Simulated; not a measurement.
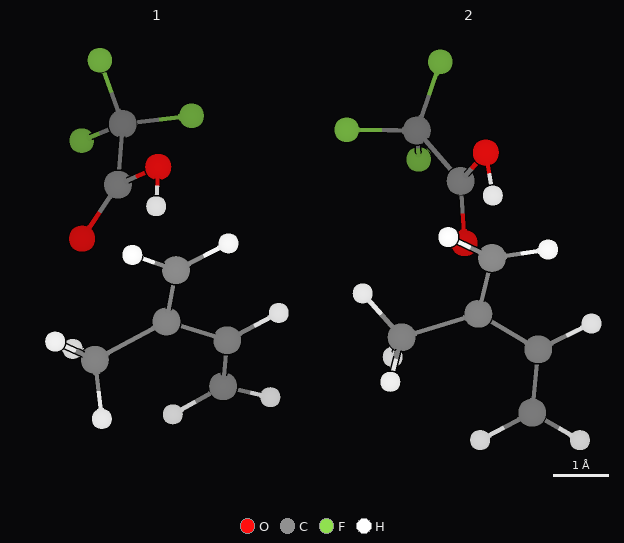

Two geometries of C$_{7}$H$_{9}$F$_{3}$O$_{2}$ (started from a transition state, displaced along its imaginary mode), drawn at one scale. One is the start of a relaxation, the other its converged end. A ball-and-stick model, seen from a free direction.

Theory: RKS PBE0-D4/def2-TZVP. (force threshold 0.005 eV/Å; at most 200 steps)

Which of the two is the end point?

Answer. Structure 1 is the relaxed one. The largest move after the best rigid fit is that of an F atom, 1.77 Å. By element the largest moves are F 1.77 Å, H 1.33 Å, O 1.30 Å, C 0.64 Å. Some distances before and after: C–H 1.548 → 2.198 Å, C–O 1.338 → 1.317 Å, C–C 1.325 → 1.342 Å, C–H 1.101 → 1.085 Å. Among the angles between lasting bonds that change: O–C–C 118.4° → 109.9°, C–C–O 115.0° → 122.5°, C–O–H 103.8° → 109.7°. Among other motions, groups turn about C–C by about 30°, C–C by about 25°, C–O by about 20°. Over 45 accepted moves (52 points after the start) the energy falls by 0.818 eV. Largest force component: 2.6 eV/Å at the start, 0.0025 eV/Å at the end. The line search rejected the trial steps at points 16, 17, 20, 21, 27, 28, 34 of the run, counted from 0.

Cost: the PBE0-D4/def2-TZVP run behind this (21 atoms in its input) needed 48 s on one NVIDIA H100 GPU, with 11 threads (processor not recorded). The program was a development build.
